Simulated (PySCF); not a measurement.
CoH (triplet)

```yaml
atoms:
  - { symbol: Co, position_ang: [0.0000, 0.0000, -0.0258] }
  - { symbol: H, position_ang: [0.0000, 0.0000, 1.5062] }
```

Computed with PBE0/def2-TZVPP, non-relativistic Hamiltonian with scalar-relativistic core potentials where named, at a bond length of 1.532 Å in PySCF.

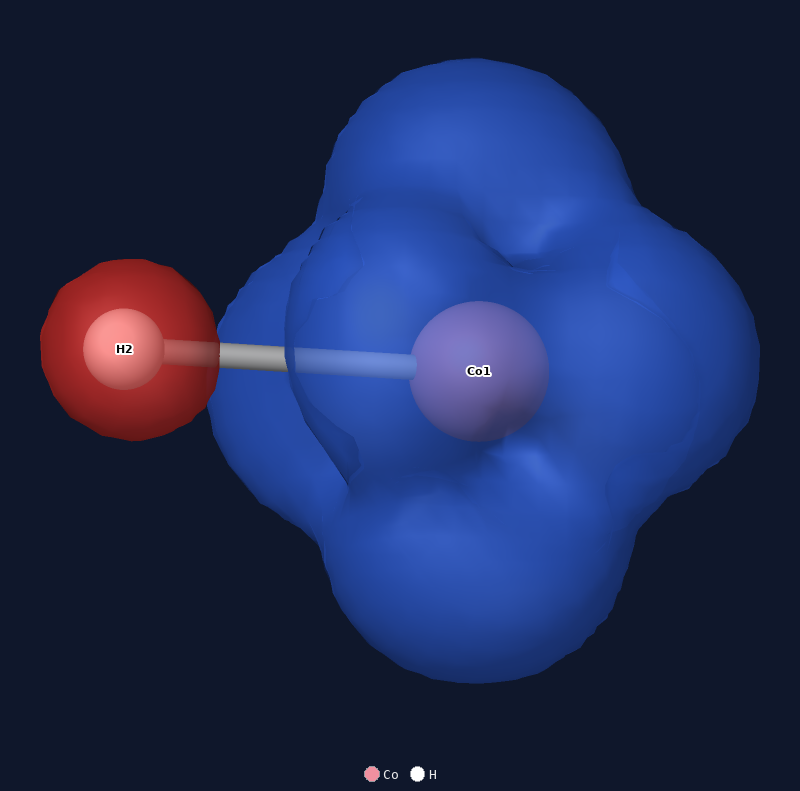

Figure 1. Isosurfaces of the spin density at +0.04 (blue) and −0.04 e/Å³ (red), seen from one side.

Which atoms carry the spin?

Answer. The unpaired spin (2 electrons) lies mostly on Co1 (about 2.0), in electrons by Hirshfeld's partition.

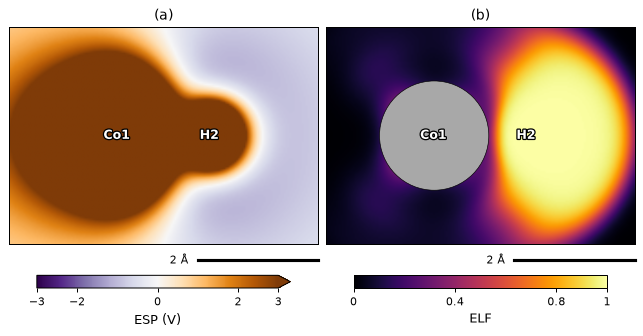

Figure 2. (a) electrostatic potential; (b) electron localisation function on a plane that holds the molecular axis. Grey discs cover the atomic cores in the ELF map.

What does the map show?

Answer.
- The plane passes through Co and H nuclei.
- Co–H (1.53 Å): the ELF climbs to about 1 towards the hydrogen.
- In this plane, outside the dense part of the molecule, the potential is most negative (−1.0 V) near H2.

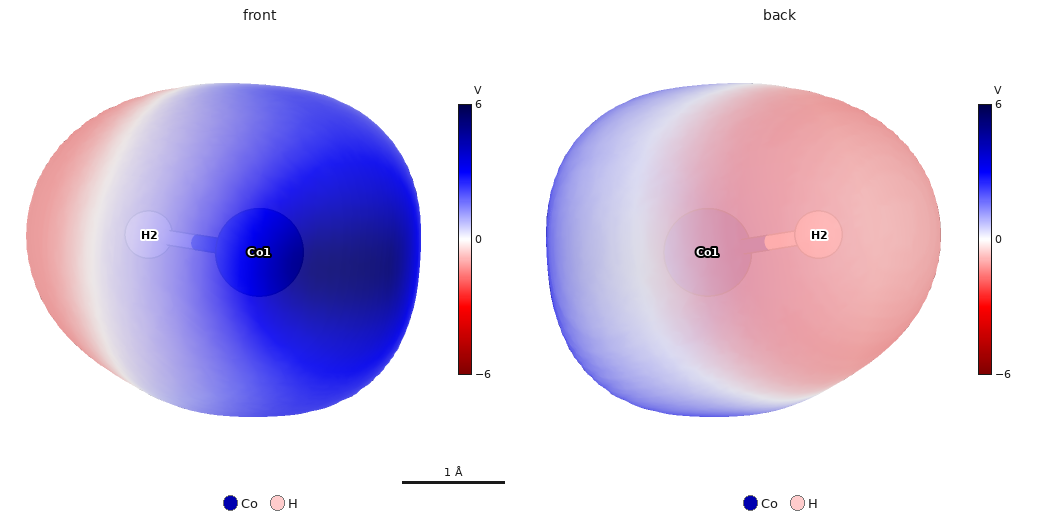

Figure 3. The electrostatic potential painted on the density surface at 0.004 e/bohr³, seen from the front and from behind; red is negative and blue positive.

Which sites attract a positive test charge, and which a negative one?

Answer. A positive charge is drawn to the negative regions and a negative charge to the positive ones. The most negative region (about −1.0 V) lies over H2, the most positive (about +5.3 V) over Co1.
